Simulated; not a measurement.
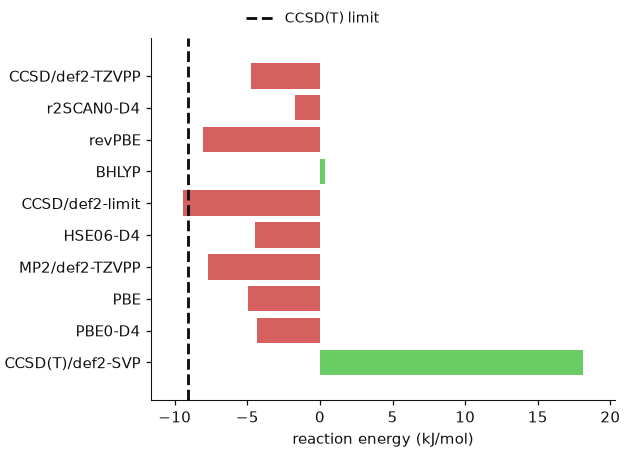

Electronic reaction energy of C₂H₅FOS (FCOCS) + GeNH₅ ([NH2][GeH3]) → CH₆FGeN ([NH2][GeH2][CH2]F) + CH₄OS (OCS) (SMILES in brackets) at several levels (functionals in def2-TZVPP unless a basis is named), isolated molecules at PBE0-D4 triple-zeta geometries, minima by their frequencies, no zero-point or thermal terms. The line is frozen-core CCSD(T) at the basis limit (MP2 extrapolated from triple and quadruple zeta, plus CCSD(T) less MP2 in a smaller set). No dispersion term is added to revPBE, BHLYP and PBE. The distance of CCSD/def2-TZVPP, MP2/def2-TZVPP and CCSD(T)/def2-SVP to the limit includes basis error. The limit lies 4.7 kJ/mol from CCSD(T)/def2-TZVPP, so the line itself is uncertain by a part of that.

> Which level comes closest to the line (CCSD(T) limit), and which misses most?

Closest CCSD/def2-limit (−9.4 kJ/mol), against −9.1 kJ/mol; farthest CCSD(T)/def2-SVP (18.1 kJ/mol).

> Give the values.

```csv
level,kJ/mol,less CCSD(T) limit
CCSD/def2-TZVPP,−4.8,4.3
r2SCAN0-D4,−1.7,7.4
revPBE,−8.1,1.0
BHLYP,0.3,9.4
CCSD/def2-limit,−9.4,−0.3
HSE06-D4,−4.5,4.6
MP2/def2-TZVPP,−7.7,1.3
PBE,−4.9,4.2
PBE0-D4,−4.3,4.7
CCSD(T)/def2-SVP,18.1,27.2
CCSD(T) limit,−9.1,0.0
```

Caveats: no scalar relativity up to krypton; outer-core shells are correlated without core-valence functions, which makes the correlated values less sure; one conformer of each flexible molecule.
